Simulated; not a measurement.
# States layer by layer in Br/Ni(111)

The density of states of Br/Ni(111), projected onto the atoms of each layer (PBE, 6 × 6 k-points in the plane). Symbols along the top name the layers, the dashed line is the Fermi level. The brightest or darkest 1 % of values share one colour.

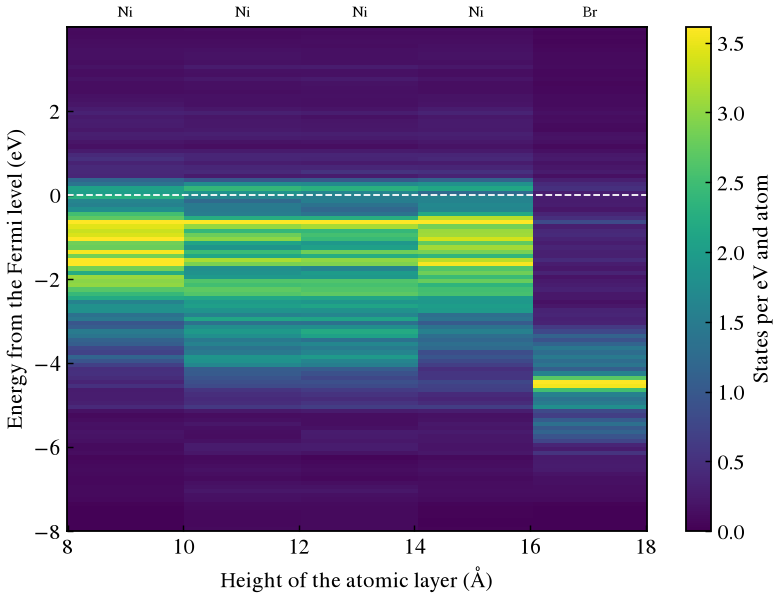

The filled Br states in this window gather around −4.7 eV: 49 % of them lie within 0.75 eV of it. Within 1 eV of the Fermi level the Ni layer at 9.0 Å has the most states, 1.79 per eV and atom, and the Br layer at 17.0 Å (one atom a cell, where full layers have four) the fewest, 0.34. There is one Br atom to 21.5 Å² of surface. Br sits on the upper face alone, in fcc hollows; whether it would rather sit elsewhere isn't told here. The lower face is bare.

Values given without a source come from calculations.

The run (relaxation of atoms and DOS, PBE, spin-polarised, Ni16Br, 17 atoms, k-mesh 6×6×1, cutoff 420 eV) took 6.1 min on 4 threads of Arm Neoverse V1, shared host.
